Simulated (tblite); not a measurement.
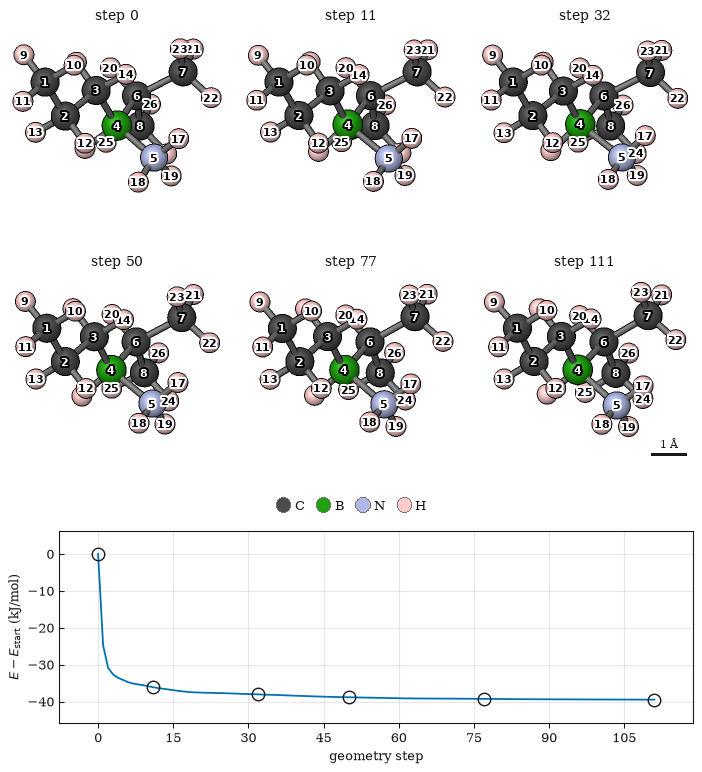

Frames of a relaxation of C6H18BN, marked on the history of the run. The picture is a ball-and-stick view, seen from a free direction.

These are results of tblite 0.8.0, GFN2-xTB geometry optimisation, gas phase, not measurements. 

Question: What happens along the run?

Answer: Over 111 geometry steps the energy falls by 39.5 kJ/mol. The largest move after the best rigid fit is that of an H atom, 0.35 Å. By element the largest moves are H 0.35 Å, B 0.25 Å, C 0.23 Å, N 0.19 Å. Near-neighbour distances that change, for instance: B–N 1.528 → 1.646 Å, H–N 1.050 → 1.014 Å, C–H 1.125 → 1.090 Å, C–C 1.521 → 1.534 Å. Among the angles between lasting bonds that change: C–B–H 106.9° → 112.8°, N–B–C 111.9° → 106.1°, C–B–H 106.8° → 112.1°. From step 0 to 11: the B atom moves most (0.11 Å), energy −36.1 kJ/mol. From step 11 to 32: an H atom moves most (0.14 Å), energy −1.94 kJ/mol. From step 32 to 50: an H atom moves most (0.14 Å), energy −0.78 kJ/mol. From step 50 to 77: an H atom moves most (0.12 Å), energy −0.44 kJ/mol. From step 77 to 111: an H atom moves most (0.12 Å), energy −0.21 kJ/mol.

| step | E − E(0), kJ/mol |
| --- | --- |
| 0 | 0.00 |
| 1 | -24.76 |
| 2 | -30.86 |
| 3 | -32.64 |
| 4 | -33.56 |
| 5 | -34.12 |
| 6 | -34.73 |
| 7 | -35.10 |
| 8 | -35.33 |
| 9 | -35.54 |
| 10 | -35.81 |
| 15 | -36.88 |
| 21 | -37.56 |
| 26 | -37.74 |
| 31 | -37.98 |
| 37 | -38.26 |
| 42 | -38.52 |
| 47 | -38.73 |
| 53 | -38.89 |
| 58 | -39.02 |
| 63 | -39.13 |
| 68 | -39.17 |
| 74 | -39.21 |
| 79 | -39.27 |
| 84 | -39.32 |
| 90 | -39.36 |
| 95 | -39.38 |
| 100 | -39.41 |
| 106 | -39.44 |
| 111 | -39.46 |

Cost: the GFN2-xTB geometry optimisation behind this (26 atoms in its input) took 0.94 s on one thread of Arm Neoverse V1, with a peak memory of 0.18 GiB. The host was shared, so the time is rough.
